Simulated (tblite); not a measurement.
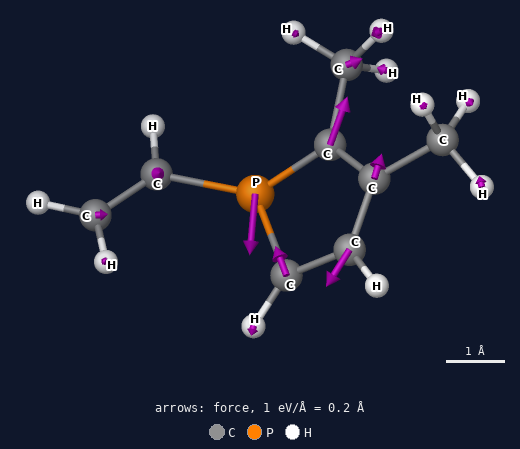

Starting geometry of C$_{8}$H$_{11}$P with the computed forces as purple arrows. Style: ball-and-stick. Shown at a tilt.

These are results of GFN2-xTB geometry optimisation, gas phase (tblite 0.8.0), not measurements. 

What follows when this structure is relaxed?

It isn't relaxed: the largest force vector, on the P atom, is 5.36 eV/Å. The final displacements have little in common with the starting forces (cosine between the two patterns 0.17). The largest move after the best rigid fit is that of an H atom, 1.13 Å. By element the largest moves are H 1.13 Å, P 0.71 Å, C 0.65 Å. Near-neighbour distances that change, for instance: C–P 1.961 → 1.801 Å, C–P 1.672 → 1.819 Å, C–C 1.351 → 1.445 Å, C–H 1.133 → 1.091 Å. Bond angles that change, for instance: C–P–C 138.3° → 99.0°, C–P–C 126.5° → 103.7°, P–C–C 118.9° → 110.6°. Among other motions, torsion angles change about C–C by about 35°. The energy falls by 44.3 kcal/mol in 126 geometry steps.
